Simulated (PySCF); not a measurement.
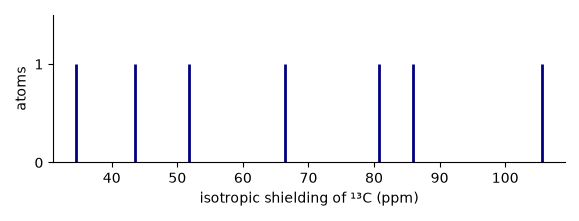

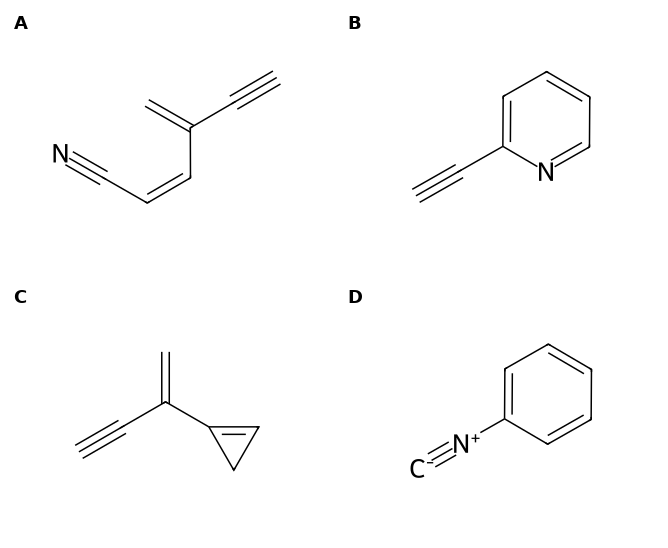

The sticks are computed shieldings of one of the molecules, for one fixed geometry (GFN2-xTB) with near-equal lines merged to their mean. Low shielding means a high chemical shift. Method: GIAO PBE0/pcSseg-1 NMR shielding, non-relativistic, gas phase (PySCF 2.14.0).

**Which molecule gives this pattern?**

A, `C#CC(=C)/C=C\C#N`. Its 7 C atoms give lines at 34.6, 43.5, 51.7, 66.4, 80.7, 86.0, 105.6 ppm.

Time and hardware: 4 timed runs behind this (PBE0/pcSseg-1 NMR shielding; inputs of 13 atoms) took 12 to 17 s of wall time each, on one thread (processor not recorded).
